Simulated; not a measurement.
# Run report: CH6ClSi2, geometry relaxation

CH6ClSi2, multiplicity 2, SMILES C[Si]([SiH3])Cl, computed with PBE0/def2-SVP, UKS.

The geometry comes from this level: PBE0-D4/def2-TZVP. Figures and captions count atoms from 1; the log counts them from 0 in places.

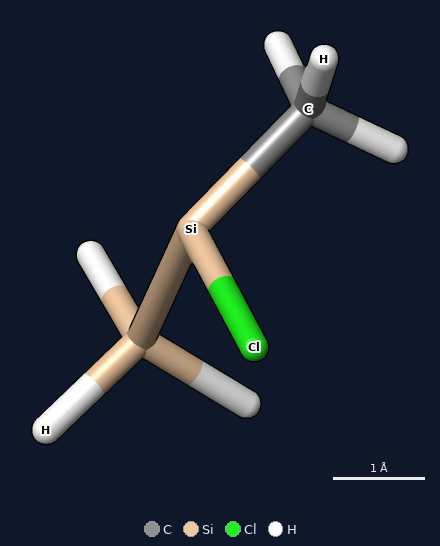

Fig. 1: The structure as given in the input (stick view, seen at an oblique angle). Bond lengths as drawn: Cl–Si 2.07 Å, C–H 1.09 Å, C–Si 1.87 Å, H–Si 1.49 Å and Si–Si 2.34 Å.

The input
```yaml
crystal:
  periodic: [false, false, false]
  atoms:
    - {symbol: C, position_ang: [-0.817600, 1.375900, -0.759000]}
    - {symbol: Si, position_ang: [-0.393400, -0.447400, -0.745400]}
    - {symbol: Si, position_ang: [1.253500, -1.073900, 0.791400]}
    - {symbol: Cl, position_ang: [-2.123100, -1.512600, -0.330000]}
    - {symbol: H, position_ang: [0.078700, 1.966200, -0.965000]}
    - {symbol: H, position_ang: [-1.223500, 1.680800, 0.209700]}
    - {symbol: H, position_ang: [-1.561600, 1.592100, -1.528300]}
    - {symbol: H, position_ang: [1.490500, -2.535600, 0.676400]}
    - {symbol: H, position_ang: [0.871400, -0.750900, 2.195100]}
    - {symbol: H, position_ang: [2.508200, -0.345800, 0.457800]}
basis:
  gaussian:
    orbitals: def2-SVP
magnetization:
  spin_polarized: true
  initial_magnetization: 1
hamiltonian:
  xc: pbe0
relax: {}
```

Command:
```bash
dft run input.yaml --threads 1 --pin off --max-ram 3480MiB --events-out events.jsonl --progress --plain --runs-dir runs
```

The program's output
```
The last accepted step is kept in runs//last_step.txt (removed where the run ends without a failure and the disk answers)
Functional definition: PBE0
  name "PBE0"
  parameter a = 0.25
  parameter kappa = 0.804
  parameter beta = 0.06672455060314922
  exchange = (1 - a)*pbe_x(kappa = kappa, mu = beta*pi^2/3) + a*exact_x
  correlation = pbe_c(beta = beta)
1013 factors; integrals over basis functions are off by at most 3.8e-4 eV
mean field evaluation 1: about -29387.0374 eV, gradient 2.9e1 eV
mean field evaluation 2: about -29385.3895 eV, gradient 3.2e1 eV
mean field evaluation 4: about -29391.1974 eV, gradient 9.7e-1 eV
mean field evaluation 8: about -29391.2086 eV, gradient 1.7e-2 eV
mean field evaluation 16: about -29391.2086 eV, gradient 4.8e-5 eV
mean field -29391.20859529 eV, -1080.1069938003 hartree, gradient 4.8e-5 eV, S^2 0.752729; 0 other end points of the search recorded, 0 dependent functions left out
the calculation of the forces begins
reference -29391.20862384 eV, -1080.1069948494 hartree; 29, 28 occupied and 69, 70 virtual orbitals, 1013 factors
relax step   1: F+E_penalty+E_count = -29391.20859529 eV  Δ(F+E_penalty+E_count) = +0.000e0 eV  max|allowed force component| = 2.598e-1 eV/Å  Δτ_max = 0.0000 Å  (28 SCF iters, accepted)
these checks for a lower state are left out or cut short: starts, cluster_reference, orbital_swaps, neighbouring_geometries, increment
1013 factors; integrals over basis functions are off by at most 3.9e-4 eV
mean field -29391.21782139 eV, -1080.1073328531 hartree, gradient 2.6e-5 eV, S^2 0.752721; 0 other end points of the search recorded, 0 dependent functions left out
the calculation of the forces begins
reference -29391.21784999 eV, -1080.1073339043 hartree; 29, 28 occupied and 69, 70 virtual orbitals, 1013 factors
relax step   2: F+E_penalty+E_count = -29391.21782139 eV  Δ(F+E_penalty+E_count) = -9.226e-3 eV  max|allowed force component| = 6.569e-2 eV/Å  Δτ_max = 0.0227 Å  (28 SCF iters, accepted)
these checks for a lower state are left out or cut short: starts, cluster_reference, orbital_swaps, neighbouring_geometries, increment
1013 factors; integrals over basis functions are off by at most 3.9e-4 eV
mean field -29391.21842227 eV, -1080.1073549349 hartree, gradient 1.5e-5 eV, S^2 0.752723; 0 other end points of the search recorded, 0 dependent functions left out
the calculation of the forces begins
reference -29391.21845088 eV, -1080.1073559866 hartree; 29, 28 occupied and 69, 70 virtual orbitals, 1013 factors
relax step   3: F+E_penalty+E_count = -29391.21842227 eV  Δ(F+E_penalty+E_count) = -6.009e-4 eV  max|allowed force component| = 2.703e-2 eV/Å  Δτ_max = 0.0106 Å  (27 SCF iters, accepted)
these checks for a lower state are left out or cut short: starts, cluster_reference, orbital_swaps, neighbouring_geometries, increment
1013 factors; integrals over basis functions are off by at most 3.9e-4 eV
mean field evaluation 32: about -29391.2186 eV, gradient 1.7e-5 eV
mean field -29391.21858369 eV, -1080.1073608671 hartree, gradient 1.7e-5 eV, S^2 0.752717; 0 other end points of the search recorded, 0 dependent functions left out
the calculation of the forces begins
reference -29391.21861230 eV, -1080.1073619186 hartree; 29, 28 occupied and 69, 70 virtual orbitals, 1013 factors
relax step   4: F+E_penalty+E_count = -29391.21858369 eV  Δ(F+E_penalty+E_count) = -1.614e-4 eV  max|allowed force component| = 1.059e-2 eV/Å  Δτ_max = 0.0055 Å  (24 SCF iters, accepted)
these checks for a lower state are left out or cut short: starts, cluster_reference, orbital_swaps, neighbouring_geometries, increment
1013 factors; integrals over basis functions are off by at most 3.9e-4 eV
mean field -29391.21862914 eV, -1080.1073625372 hartree, gradient 2.1e-5 eV, S^2 0.752711; 0 other end points of the search recorded, 0 dependent functions left out
the calculation of the forces begins
reference -29391.21865775 eV, -1080.1073635886 hartree; 29, 28 occupied and 69, 70 virtual orbitals, 1013 factors
relax step   5: F+E_penalty+E_count = -29391.21862914 eV  Δ(F+E_penalty+E_count) = -4.545e-5 eV  max|allowed force component| = 3.639e-3 eV/Å  Δτ_max = 0.0066 Å  (25 SCF iters, accepted)
```

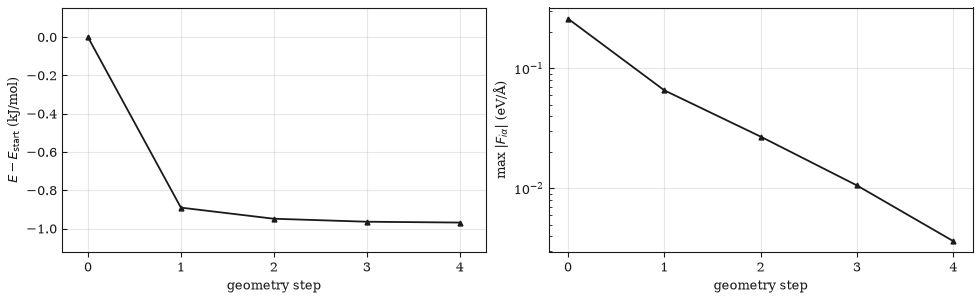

Fig. 2: Progress of the relaxation, step by step (the first geometry is step 0 here and step 1 in the log).

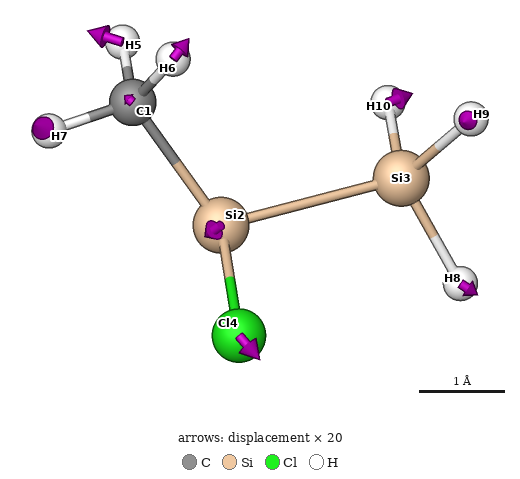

Fig. 3: The starting structure with the displacements as pink arrows, magnified 20 times (ball-and-stick view, seen at a tilt). The two geometries are laid on each other by the best rigid fit. The energy falls by 0.97 kJ/mol in 4 geometry steps. Largest force component: 0.26 eV/Å at the start, 0.0036 eV/Å at the end. The largest move after the best rigid fit is that of H5, 0.024 Å. By element the largest moves are H 0.024 Å, Cl 0.020 Å, Si 0.017 Å, C 0.007 Å. Among the contacts that change: Si2–Cl4 2.073 → 2.092 Å, C1–Si2 1.872 → 1.881 Å, Si2–Si3 2.338 → 2.347 Å, C1–H5 1.093 → 1.101 Å. (Atoms are counted from 1 in the order of the input.)

```
1013 factors; integrals over basis functions are off by at most 3.9e-4 eV
mean field -29391.21862914 eV, -1080.1073625372 hartree, gradient 2.1e-5 eV, S^2 0.752711; 1 other end points of the search recorded, 0 dependent functions left out
the calculation of the forces begins
reference -29391.21865775 eV, -1080.1073635886 hartree; 29, 28 occupied and 69, 70 virtual orbitals, 1013 factors
Total energy: -29391.21865775 eV, -1080.1073635886 hartree
Atom 0 at    -0.817479     1.382122    -0.761880 Å, force     0.000644     0.001884    -0.001893 eV/Å
Atom 1 at    -0.389447    -0.449920    -0.761324 Å, force     0.000332     0.002190     0.003639 eV/Å
Atom 2 at     1.255686    -1.076794     0.790135 Å, force     0.002542    -0.002994    -0.001963 eV/Å
Atom 3 at    -2.125662    -1.531242    -0.324102 Å, force    -0.000249    -0.001982     0.000361 eV/Å
Atom 4 at     0.079546     1.981570    -0.982798 Å, force     0.000664     0.000153     0.000332 eV/Å
Atom 5 at    -1.213237     1.686804     0.220865 Å, force     0.000036    -0.000914    -0.000845 eV/Å
Atom 6 at    -1.580245     1.601584    -1.524335 Å, force    -0.002115     0.000709     0.000048 eV/Å
Atom 7 at     1.493238    -2.546995     0.681586 Å, force    -0.000319     0.000355     0.000414 eV/Å
Atom 8 at     0.857554    -0.749143     2.196786 Å, force    -0.001266     0.001125    -0.001526 eV/Å
Atom 9 at     2.523145    -0.349188     0.467767 Å, force    -0.000271    -0.000525     0.001432 eV/Å
Dipole moment:     0.177508     0.333986    -0.041823 e Å
```

Trajectory as extended XYZ (Å, eV, eV/Å), 5 frames, from step=1 to step=5
```
10
Properties=species:S:1:pos:R:3:forces:R:3 step=1 energy=-29391.20860
C    -0.8176    1.3759   -0.7590    0.0766  -0.1395   0.0135
Si   -0.3934   -0.4474   -0.7454    0.2168   0.0139  -0.1324
Si    1.2535   -1.0739    0.7914   -0.0608   0.0288  -0.0466
Cl   -2.1231   -1.5126   -0.3300   -0.2584  -0.1796   0.0694
H     0.0787    1.9662   -0.9650    0.2305   0.1724  -0.0598
H    -1.2235    1.6808    0.2097   -0.1166   0.0897   0.2598
H    -1.5616    1.5921   -1.5283   -0.2074   0.0637  -0.2104
H     1.4905   -2.5356    0.6764    0.0256  -0.1469  -0.0068
H     0.8714   -0.7509    2.1951   -0.0359   0.0289   0.1404
H     2.5082   -0.3458    0.4578    0.1296   0.0686  -0.0271
10
Properties=species:S:1:pos:R:3:forces:R:3 step=2 energy=-29391.21782
C    -0.8159    1.3802   -0.7607   -0.0151  -0.0207   0.0066
Si   -0.3973   -0.4499   -0.7523    0.0552  -0.0502  -0.0240
Si    1.2543   -1.0740    0.7916   -0.0204  -0.0067  -0.0103
Cl   -2.1347   -1.5321   -0.3298   -0.0140  -0.0019   0.0133
H     0.0840    1.9749   -0.9717    0.0613   0.0339  -0.0161
H    -1.2207    1.6869    0.2152   -0.0303   0.0277   0.0657
H    -1.5680    1.6000   -1.5305   -0.0550   0.0247  -0.0522
H     1.4941   -2.5415    0.6785    0.0066  -0.0357  -0.0013
H     0.8709   -0.7512    2.2015   -0.0154   0.0104   0.0289
H     2.5163   -0.3445    0.4609    0.0270   0.0185  -0.0106
10
Properties=species:S:1:pos:R:3:forces:R:3 step=3 energy=-29391.21842
C    -0.8191    1.3831   -0.7627    0.0086   0.0246   0.0057
Si   -0.3887   -0.4476   -0.7567   -0.0195  -0.0270   0.0013
Si    1.2556   -1.0803    0.7932    0.0097   0.0170  -0.0044
Cl   -2.1271   -1.5284   -0.3257    0.0004  -0.0035  -0.0010
H     0.0799    1.9818   -0.9787   -0.0081   0.0026   0.0009
H    -1.2214    1.6902    0.2170    0.0045  -0.0052  -0.0081
H    -1.5771    1.6018   -1.5307    0.0081  -0.0078   0.0068
H     1.4968   -2.5500    0.6825   -0.0061   0.0079  -0.0035
H     0.8658   -0.7537    2.2028   -0.0016  -0.0009  -0.0090
H     2.5184   -0.3480    0.4617    0.0041  -0.0077   0.0114
10
Properties=species:S:1:pos:R:3:forces:R:3 step=4 energy=-29391.21858
C    -0.8180    1.3822   -0.7618   -0.0016   0.0106  -0.0010
Si   -0.3908   -0.4500   -0.7574   -0.0055  -0.0001  -0.0035
Si    1.2561   -1.0772    0.7916    0.0044  -0.0008   0.0004
Cl   -2.1289   -1.5311   -0.3260    0.0070   0.0016   0.0026
H     0.0808    1.9805   -0.9796   -0.0066  -0.0034   0.0015
H    -1.2182    1.6893    0.2186    0.0035  -0.0040  -0.0061
H    -1.5773    1.6013   -1.5283    0.0050  -0.0019   0.0058
H     1.4941   -2.5472    0.6799   -0.0005   0.0029   0.0029
H     0.8631   -0.7507    2.2001   -0.0013  -0.0014  -0.0046
H     2.5223   -0.3483    0.4656   -0.0043  -0.0034   0.0020
10
Properties=species:S:1:pos:R:3:forces:R:3 step=5 energy=-29391.21863
C    -0.8175    1.3821   -0.7619    0.0006   0.0019  -0.0019
Si   -0.3894   -0.4499   -0.7613    0.0003   0.0022   0.0036
Si    1.2557   -1.0768    0.7901    0.0025  -0.0030  -0.0020
Cl   -2.1257   -1.5312   -0.3241   -0.0002  -0.0020   0.0004
H     0.0795    1.9816   -0.9828    0.0007   0.0002   0.0003
H    -1.2132    1.6868    0.2209    0.0000  -0.0009  -0.0008
H    -1.5802    1.6016   -1.5243   -0.0021   0.0007   0.0000
H     1.4932   -2.5470    0.6816   -0.0003   0.0004   0.0004
H     0.8576   -0.7491    2.1968   -0.0013   0.0011  -0.0015
H     2.5231   -0.3492    0.4678   -0.0003  -0.0005   0.0014
```

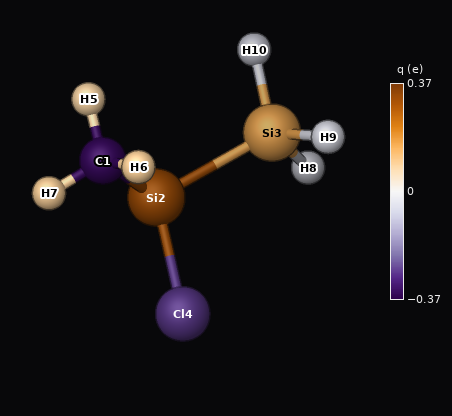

Fig. 4: Mulliken charges, as the colour of each atom (ball-and-stick view, seen at a tilt; atoms are numbered from 1 in the order of the input). By element: C −0.35, Si +0.16 to +0.31, Cl −0.27 and H −0.05 to +0.10 e.

Key numbers

```json
{"quantity": "outcome", "value": "converged"}
{"quantity": "total energy", "value": "−1080.107364 hartree"}
{"quantity": "basis functions", "value": "98"}
{"quantity": "largest force", "value": "0.004 eV/Å"}
{"quantity": "⟨S²⟩", "value": "0.753"}
{"quantity": "SCF solution under orbital rotations", "value": "stable"}
{"quantity": "dipole moment", "value": "1.83 D"}
{"quantity": "hardware", "value": "1 thread of AMD EPYC (Zen 5), 32 GiB of memory available, shared host"}
{"quantity": "wall time", "value": "14 s"}
{"quantity": "peak memory", "value": "0.31 GiB"}
```
